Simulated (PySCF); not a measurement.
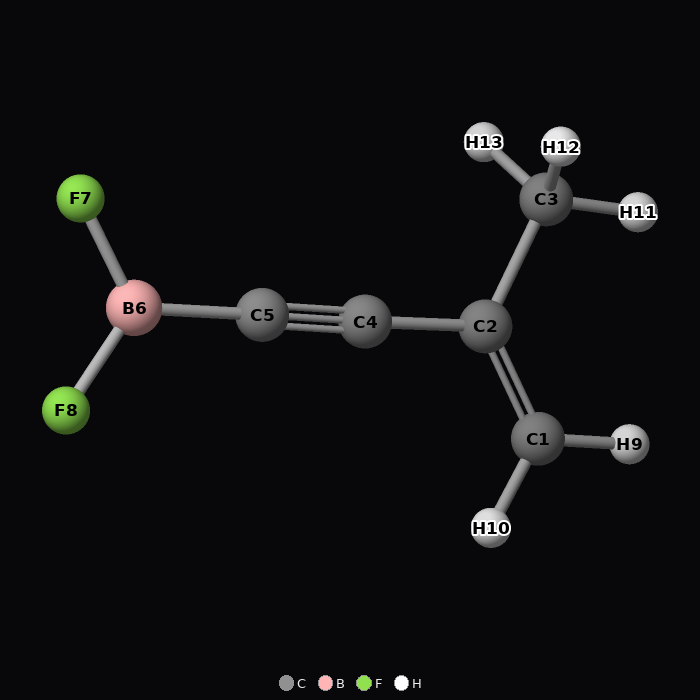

The computed structure is the end point of a GFN2-xTB optimisation. No frequency run is at hand to confirm it as a minimum. Method: B3LYP/pcJ-1 indirect spin-spin coupling, non-relativistic, gas phase (PySCF 2.14.0). Isotopes: 11B, 13C, 19F, 1H.

Give the spin–spin coupling constants of these pairs, with the number of bonds between them: C5/B6, B6/F7, C4/B6, C5/F8, F7/F8, C2/B6, C4/F7, C4/F8.

| pair | bonds apart | J (Hz) |
| --- | --- | --- |
| C5, B6 | 1 | 157.6 |
| B6, F7 | 1 | −98.8 |
| C4, B6 | 2 | 28.8 |
| C5, F8 | 2 | 55.3 |
| F7, F8 | 2 | −183.1 |
| C2, B6 | 3 | 2.5 |
| C4, F7 | 3 | 14.6 |
| C4, F8 | 3 | 13.9 |

Density functionals are unreliable for couplings to fluorine, so those rows may be far off.

The geometry is semi-empirical. Around B such bond lengths and angles can be off by a tenth of an ångström or more and by several degrees, and values that hang on the shape move with them.

The B3LYP/pcJ-1 indirect spin-spin coupling run behind this (13 atoms in its input) took 50 s of wall time on one thread of Intel Xeon 6975P-C, with a peak memory of 1 GiB. The host was shared with other jobs.
